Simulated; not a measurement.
# Calculations on Si5H14

### Relaxation

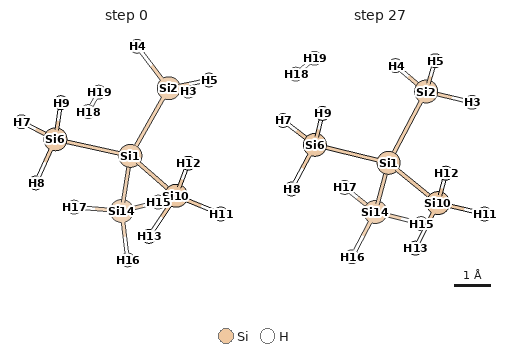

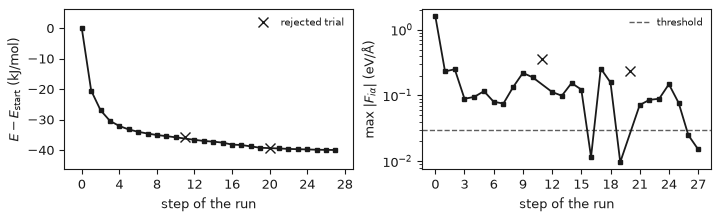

First and last geometry of a relaxation of Si$_{5}$H$_{14}$, with the history of the run. A ball-and-stick model, seen from a free direction.

The run was meant to prepare an end point of a later path (reaction) calculation, from a guessed geometry; whether the relaxed structure still is that end point isn't judged here.

Method: RHF/def2-SVP.

The input:
```yaml
crystal:
  periodic: [false, false, false]
  atoms:
    - { symbol: Si, position_ang: [-0.008336, 0.035503, 0.11357] }
    - { symbol: Si, position_ang: [-0.044105, 0.015078, 2.382112] }
    - { symbol: H, position_ang: [-0.96329, -1.026076, 2.904704] }
    - { symbol: H, position_ang: [1.306145, -0.219965, 2.94976] }
    - { symbol: H, position_ang: [-0.515544, 1.331386, 2.886982] }
    - { symbol: Si, position_ang: [2.220781, 0.103254, -0.717292] }
    - { symbol: H, position_ang: [2.906091, -1.194371, -0.499667] }
    - { symbol: H, position_ang: [2.208433, 0.39558, -2.17142] }
    - { symbol: H, position_ang: [2.985981, 1.168041, -0.022884] }
    - { symbol: Si, position_ang: [-1.076669, 2.028456, -0.641943] }
    - { symbol: H, position_ang: [-2.531091, 1.972275, -0.346426] }
    - { symbol: H, position_ang: [-0.504126, 3.222149, 0.028925] }
    - { symbol: H, position_ang: [-0.899763, 2.177288, -2.108271] }
    - { symbol: Si, position_ang: [-1.212927, -1.764405, -0.886521] }
    - { symbol: H, position_ang: [-2.22665, -2.292198, 0.059332] }
    - { symbol: H, position_ang: [-1.901442, -1.280035, -2.107926] }
    - { symbol: H, position_ang: [-0.299755, -2.868573, -1.271487] }
    - { symbol: H, position_ang: [0.926269, -2.260447, 1.115009] }
    - { symbol: H, position_ang: [0.868399, -2.426139, 1.802944] }
basis:
  gaussian: { orbitals: def2-SVP }
hamiltonian:
  xc: hf
relax:
  f_tol: 0.03
  max_steps: 50
```

Command:
```bash
dft run input.yaml --threads 4 --pin off --max-ram 5120MiB --backend cpu --events-out ev --progress --plain --runs-dir out
```

What do the curves and the structures tell?

Answer. It converged. The largest move after the best rigid fit is that of H18, 2.49 Å. By element the largest moves are H 2.49 Å, Si 0.41 Å. Some distances before and after: Si1–Si2 2.269 → 2.376 Å, H18–H19 0.710 → 0.747 Å, Si1–Si14 2.386 → 2.376 Å, Si1–Si10 2.384 → 2.376 Å. Among the angles between lasting bonds that change: Si2–Si1–Si14 113.9° → 109.6°, Si10–Si1–Si14 105.8° → 109.5°, Si6–Si1–Si10 106.6° → 109.4°. Among other motions, groups turn about Si1–Si2 by about 50°, Si1–Si14 by about 35°. After 25 accepted moves (27 points after the start) the energy has fallen by 40.0 kJ/mol. The largest force component goes from 1.6 to 0.015 eV/Å. The line search rejected the trial steps at points 11, 20 of the run, counted from 0. The forces were under the threshold at step 16 (counted from 0), but the run went on from there. Cost: 60 s on 4 threads of Arm Neoverse V1 (shared host), peak memory 0.49 GiB.

Limits of the set-up: the start holds two separate molecules, 2.5 Å apart at their closest, whose relative position is a soft coordinate and is computed without a dispersion correction; Hartree-Fock leaves out electron correlation.

### Relaxation

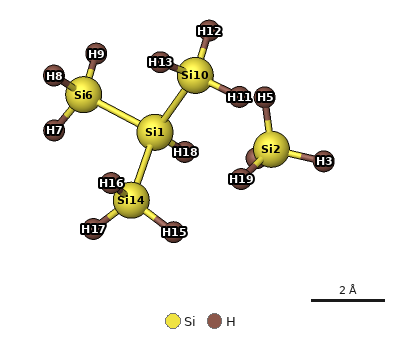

This is the input geometry for a relaxation of Si5H14. The picture is a ball-and-stick view, seen at a tilt.

The run was meant to prepare an end point of a later path (reaction) calculation, from a guessed geometry; whether the relaxed structure still is that end point isn't judged here.

The calculation used RHF/def2-SVP.

Input
```yaml
crystal:
  periodic: [false, false, false]
  atoms:
    - { symbol: Si, position_ang: [0.393859, -0.33498, -0.177512] }
    - { symbol: Si, position_ang: [-0.487744, -0.136258, 3.151125] }
    - { symbol: H, position_ang: [-1.466477, -0.030648, 4.262488] }
    - { symbol: H, position_ang: [0.758304, -0.746582, 3.658703] }
    - { symbol: H, position_ang: [-0.192568, 1.220554, 2.654804] }
    - { symbol: Si, position_ang: [2.433994, -0.057086, -1.371764] }
    - { symbol: H, position_ang: [3.15452, -1.350045, -1.475189] }
    - { symbol: H, position_ang: [2.137813, 0.432782, -2.742761] }
    - { symbol: H, position_ang: [3.315242, 0.930998, -0.700757] }
    - { symbol: Si, position_ang: [-0.814576, 1.709593, -0.277159] }
    - { symbol: H, position_ang: [-2.126945, 1.59872, 0.406909] }
    - { symbol: H, position_ang: [-0.049928, 2.833877, 0.313907] }
    - { symbol: H, position_ang: [-1.047713, 1.997345, -1.715677] }
    - { symbol: Si, position_ang: [-0.897539, -2.019603, -1.261176] }
    - { symbol: H, position_ang: [-1.997803, -2.480095, -0.378374] }
    - { symbol: H, position_ang: [-1.484593, -1.475581, -2.511058] }
    - { symbol: H, position_ang: [-0.041111, -3.181922, -1.603769] }
    - { symbol: H, position_ang: [0.653462, -0.829479, 1.174336] }
    - { symbol: H, position_ang: [-1.001797, -0.964791, 2.062424] }
basis:
  gaussian: { orbitals: def2-SVP }
hamiltonian:
  xc: hf
relax:
  f_tol: 0.03
  max_steps: 50
```

Run as
```bash
dft run input.yaml --threads 4 --pin off --max-ram 5120MiB --backend cpu --events-out ev --progress --plain --runs-dir out
```

Q: Where does the relaxation end?

A: The energy falls by 55.5 kJ/mol in 12 geometry steps. The largest force component goes from 0.94 to 0.016 eV/Å. The forces were under the threshold at step 8 (counted from 0), but the run went on from there. The atom that moves furthest after the best rigid fit is H19 (1.46 Å). By element the largest moves are H 1.46 Å, Si 1.18 Å. Among the contacts that change: Si1–H18 1.463 → 1.489 Å, Si2–H19 1.462 → 1.482 Å, Si2–H5 1.475 → 1.482 Å. Bond angles that change, for instance: Si10–Si1–H18 114.8° → 108.7°, Si1–Si10–H13 106.7° → 109.4°, Si14–Si1–H18 106.1° → 108.5°.

History of the run:

| step | E − E(0), kJ/mol | largest force component, eV/Å |
| --- | --- | --- |
| 0 | 0.00 | 0.9371 |
| 1 | -27.34 | 0.2821 |
| 2 | -42.10 | 0.2580 |
| 3 | -49.84 | 0.1194 |
| 4 | -53.27 | 0.0437 |
| 5 | -54.35 | 0.0900 |
| 6 | -54.71 | 0.0616 |
| 7 | -54.98 | 0.0398 |
| 8 | -55.18 | 0.0273 |
| 9 | -55.31 | 0.0607 |
| 10 | -55.40 | 0.0433 |
| 11 | -55.42 | 0.0443 |
| 12 | -55.46 | 0.0160 |

The structure at the end:

```xyz
19

Si    0.5926   -0.3115   -0.6593
Si   -0.9277   -0.1718    4.2418
H    -1.6973    0.0767    5.4828
H     0.3371   -0.8672    4.5743
H    -0.6228    1.1197    3.5828
Si    2.5559   -0.0219   -1.9636
H     3.3303   -1.2858   -2.0246
H     2.1785    0.3720   -3.3444
H     3.4133    1.0412   -1.3832
Si   -0.6359    1.7186   -0.5600
H    -1.8962    1.5301    0.1991
H     0.1700    2.7762    0.0973
H    -0.9717    2.1608   -1.9363
Si   -0.7458   -2.0490   -1.5698
H    -1.9227   -2.3067   -0.7031
H    -1.2245   -1.6532   -2.9189
H     0.0446   -3.2993   -1.6940
H     0.9908   -0.6966    0.7231
H    -1.7302   -1.0154    3.3255
```

The end point in the same view:

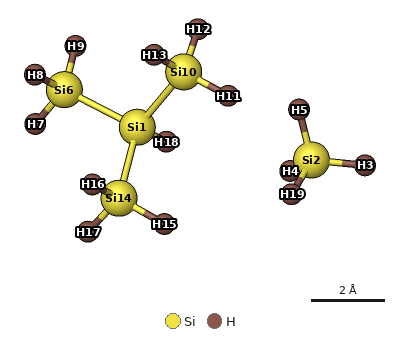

Limits of the set-up: Hartree-Fock leaves out electron correlation.

### Path

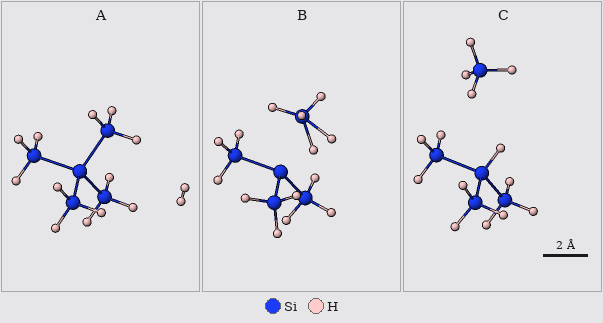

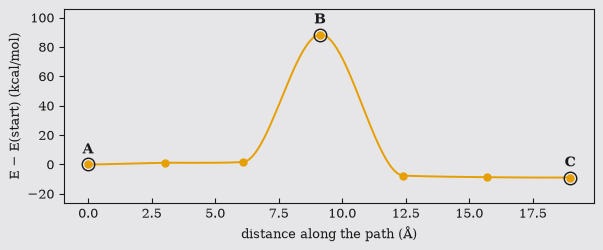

NEB run on Si₅H₁₄, made up at the start of Si₅H₁₂ and H2. Images are numbered from 0 (start) to 6 (end). Frames A to C are images 0, 3, 6. The picture is a ball-and-stick view, seen from a free direction.

Method: RHF/def2-SVP. Settings: 5 movable images; climbing image; force threshold 0.05 eV/Å; iteration limit 60; starting path through a guess of the saddle point.

What happens along the path, and what is the barrier?

Breaking: H–H (0.75 → 3.78 Å), Si–Si (2.38 → 5.13 Å). Forming: 2 H–Si (5.01–5.54 → 1.48–1.49 Å). The energy climbs by 88.5 kcal/mol to image 3 and then falls by 97.4 kcal/mol, so the end point sits at −8.9 kcal/mol. The band converged in 31 iterations. The largest component of the band force went from 4.8 to 0.048 eV/Å. The climbing image converged on the top of the path. Its vibrational analysis gives 3 imaginary modes over 30i cm⁻¹, so it isn't confirmed as a transition state.

Limits of the set-up: the start holds two separate molecules, 3.6 Å apart at their closest, whose relative position is a soft coordinate and is computed without a dispersion correction; Hartree-Fock leaves out electron correlation.

Cost: 5.6 min on 4 threads of Arm Neoverse V1 (shared host), peak memory 0.5 GiB.
